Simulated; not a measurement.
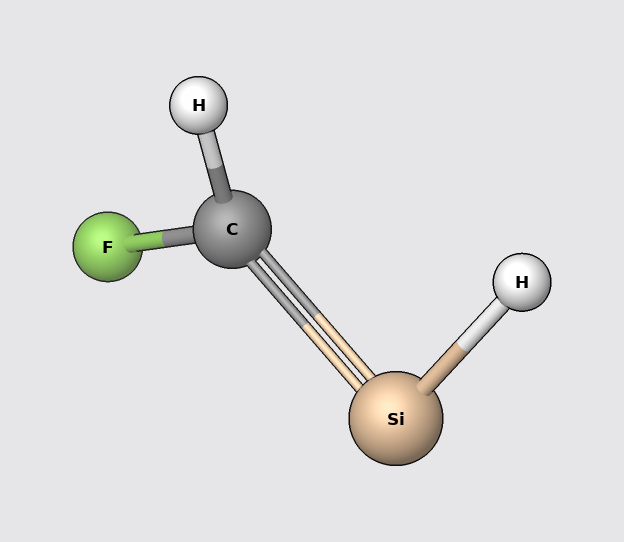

The species is neutral and a spin doublet.

> What is the molecular formula?

CH₂FSi, 5 atoms: 1 carbon, 2 hydrogen, 1 fluorine and 1 silicon.

> Which point group does it belong to?

C1.

> Name functional groups in it.

Among them: C–F bond, Si–H bond.

> How many sets of symmetry-equivalent atoms are there?

5: 1 F, 1 C, 1 Si, 1 H, 1 H.

More results for the same structure follow; atom numbers are the same in all pictures, views and colours differ. Computed geometry: PBE0-D4/def2-TZVP optimisation. No frequency run is at hand to confirm it as a minimum.

## Dipole moment

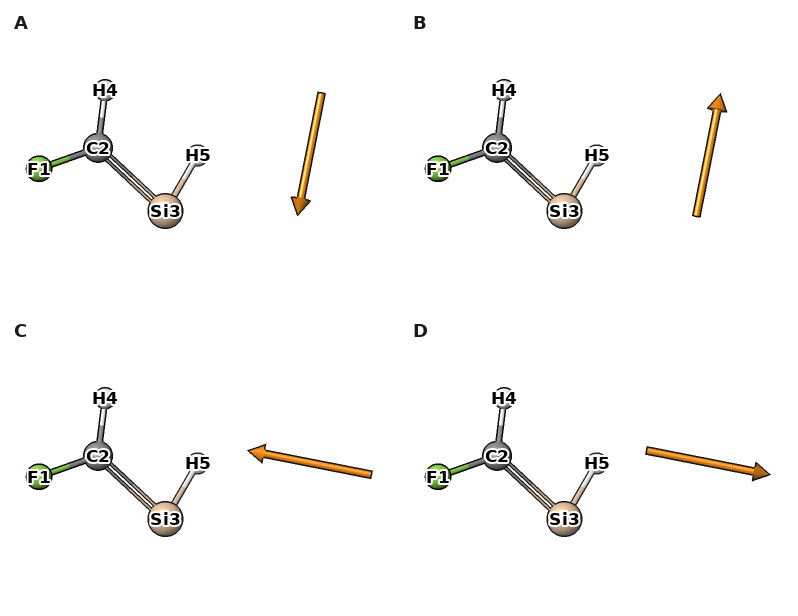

The same molecule four times, each with an arrow. No frequency run is at hand to confirm it as a minimum. Level of theory: UKS PBE0-D4/def2-TZVP.

> Which arrow points along the dipole moment, from the negative to the positive end?

B. The dipole moment is 1.12 D; it points from the side of F1, Si3 to the side of H4 (the outermost atoms at the two ends).

## Electronic properties

No frequency run is at hand to confirm it as a minimum. Method: UKS PBE0-D4/def2-TZVPP.

Predict the main results.

- HOMO energy (Kohn–Sham orbital): −6.88 eV
- ⟨S²⟩ of the determinant: 0.818

## Charges

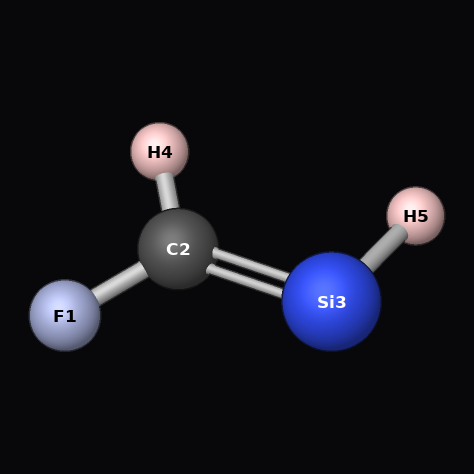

The questions are on Mulliken charges. No frequency run is at hand to confirm it as a minimum. Level of theory: UKS PBE0-D4/def2-TZVP.

> Which atom carries the highest charge (most positive or least negative)?

H4 (0.13 e).

> And the lowest?

F1 (−0.14 e).

List the Mulliken charges.

```
atom  value (e)
  F1      −0.14
  C2       0.01
 Si3       0.03
  H4       0.13
  H5      −0.02
```

Mulliken values depend strongly on the basis set and can even reverse the polarity of a bond.

Wall time of the runs with 5 atoms in the input: PBE0-D4/def2-TZVPP, 4.7 s; PBE0-D4/def2-TZVP relaxation, 52 s. They ran on 2 threads of Arm Neoverse N1. Launch command: `dft run in.yaml --threads 2 --pin off --events-out ev --progress --plain --max-ram 4352MiB`. Each time covers all that its run computed. The hosts were shared, so the times are rough. The program was a development build.
